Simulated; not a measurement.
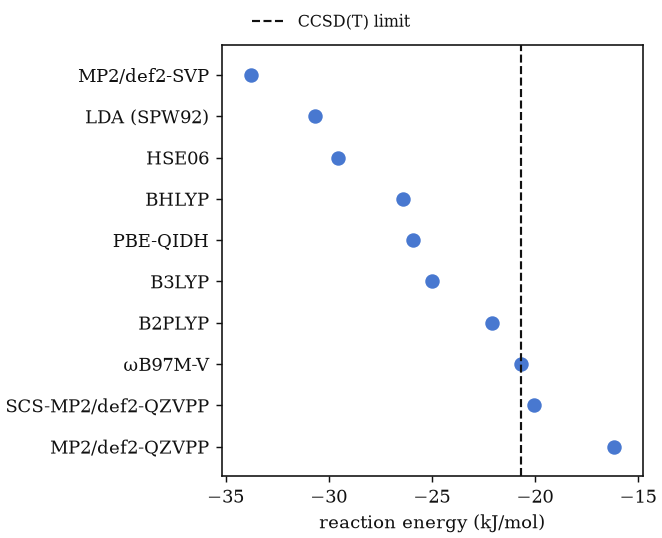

Electronic reaction energy of C₂H₉AlBN (CB[NH][AlH][CH3]) + H₂ ([H][H]) → CH₇AlBN (CB[NH][AlH2]) + CH₄ (C) (SMILES in brackets) at several levels (functionals in def2-TZVPP unless a basis is named), isolated molecules at PBE0-D4 triple-zeta geometries, minima by their frequencies, no zero-point or thermal terms. The line is frozen-core CCSD(T) at the basis limit (MP2 extrapolated from triple and quadruple zeta, plus CCSD(T) less MP2 in a smaller set). PBE-QIDH and B2PLYP hold a correlation term that converges slowly with the basis, so part of the distance to the limit is basis error. No dispersion term is added to HSE06, BHLYP, PBE-QIDH, B3LYP and B2PLYP. The distance of MP2/def2-SVP, SCS-MP2/def2-QZVPP and MP2/def2-QZVPP to the limit includes basis error.

What range do the values span, the line included?

Answer. From −33.8 kJ/mol (MP2/def2-SVP) to −16.2 kJ/mol (MP2/def2-QZVPP).

Give the values.

Answer.
| level | kJ/mol | less CCSD(T) limit |
| --- | --- | --- |
| MP2/def2-SVP | −33.8 | −13.1 |
| LDA (SPW92) | −30.7 | −10.0 |
| HSE06 | −29.5 | −8.9 |
| BHLYP | −26.4 | −5.7 |
| PBE-QIDH | −25.9 | −5.2 |
| B3LYP | −25.0 | −4.3 |
| B2PLYP | −22.1 | −1.4 |
| ωB97M-V | −20.7 | 0.0 |
| SCS-MP2/def2-QZVPP | −20.0 | 0.6 |
| MP2/def2-QZVPP | −16.2 | 4.5 |
| CCSD(T) limit | −20.7 | 0.0 |

Note: one conformer of each flexible molecule.
